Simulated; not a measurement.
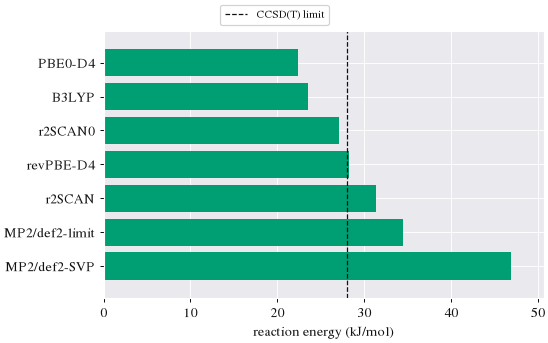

Electronic reaction energy of GaH₂O₂F ([OH][Ga]([OH])[F]) + H₂ ([H][H]) → GaH₂OF ([OH][GaH][F]) + H₂O (O) (SMILES in brackets) at several levels (functionals in def2-TZVPP unless a basis is named), isolated molecules at PBE0-D4 triple-zeta geometries, minima by their frequencies, no zero-point or thermal terms. The line is frozen-core CCSD(T) at the basis limit (MP2 extrapolated from triple and quadruple zeta, plus CCSD(T) less MP2 in a smaller set). No dispersion term is added to B3LYP, r2SCAN0 and r2SCAN. The distance of MP2/def2-SVP to the limit includes basis error. The limit lies 5.1 kJ/mol from CCSD(T)/def2-TZVPP, so the line itself is uncertain by a part of that.

**What do zero-point energy and temperature add?**

Zero-point change 11.6 kJ/mol; at 298.15 K and 1 bar the CCSD(T) limit plus thermal terms gives an enthalpy of reaction of 37.4 and a free energy of 29.1 kJ/mol (harmonic PBE0-D4 modes, ideal gas).

**Which level comes closest to the line (CCSD(T) limit), and which misses most?**

Closest revPBE-D4 (28.2 kJ/mol), against 28.0 kJ/mol; farthest MP2/def2-SVP (47.0 kJ/mol).

Known limits of this run: no scalar relativity up to krypton; outer-core shells are correlated without core-valence functions, which makes the correlated values less sure.
